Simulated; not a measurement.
## Single-point calculation, with input and output: CuO

- system: CuO (2 atoms in the cell)
- method: DFT, PBE, all-electron LAPW, Ueff = 4 eV on Cu f

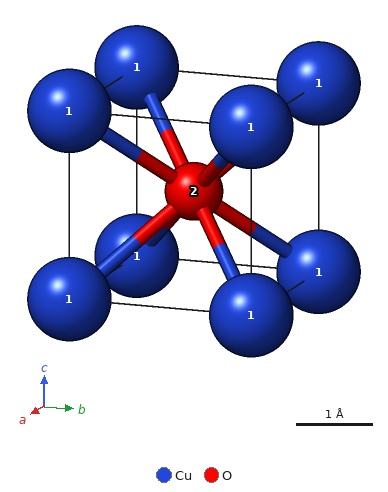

*The structure as given in the input (ball-and-stick view of the cell of the calculation, seen slightly off an axis; atoms are numbered from 1 in the order of the input).*

Near neighbours in the crystal (not all of them lie inside the picture): Cu has 8 O at 2.24 Å; O has 8 Cu at 2.24 Å.

Input file
```yaml
crystal:
  lattice:
    - [2.5834631051, 0.0, 0.0]
    - [0.0, 2.5834631051, 0.0]
    - [0.0, 0.0, 2.5834631051]
  atoms:
    - { symbol: Cu, position: [0.0, 0.0, 0.0] }
    - { symbol: O, position: [0.5, 0.5, 0.5] }
kpoints:
  mp_grid: { grid: [12, 12, 12] }
scf:
  occupations: { method: fermi_dirac, width: 0.08 }
  max_iter: 100
hamiltonian:
  xc: pbe
  pseudopotentials: { kind: all_electron, lapw: { basis_error: 0.00025 } }
  hubbard: { sites: [{ species: Cu, l: f, u_eff: 4.0 }] }
output:
  forces: true
  stress: true
  eigenvalues: true
```

Run on 1 thread of Arm Neoverse V2, 24 GiB of memory available, shared host.

Launch command:
```bash
dft run input.yaml --threads 1 --pin off --max-ram 2048MiB --backend cpu --events-out ev --progress --plain --runs-dir out
```

Log
```
Error: invalid value for `hamiltonian.pseudopotentials.projection_atoms`: `1s2 2s2 2p6 3s2 3p6 3d10 4s1 4f0` of Cu: PBE doesn't bind the shell 4f of the free atom, whose level lies at +1.10 eV. Type another configuration
```

What the run reported

| quantity | value |
| --- | --- |
| outcome | refused by the program |
| space group (tolerance 0.01 Å) | Pm-3m (221) |

What went wrong

The input was spoiled on purpose: a U on a shell that isn't there (`hamiltonian.hubbard`). The program refused the input: “invalid value for `hamiltonian.pseudopotentials.projection_atoms`: `1s2 2s2 2p6 3s2 3p6 3d10 4s1 4f0` of Cu: PBE doesn't bind the shell 4f of the free atom, whose level lies at +1.10 eV. Type another configuration”

The run behind this (2 atoms in its input) lasted 0.19 s of wall time on one thread of Arm Neoverse V2. The machine was shared, so the time is rough. The program was a development build.
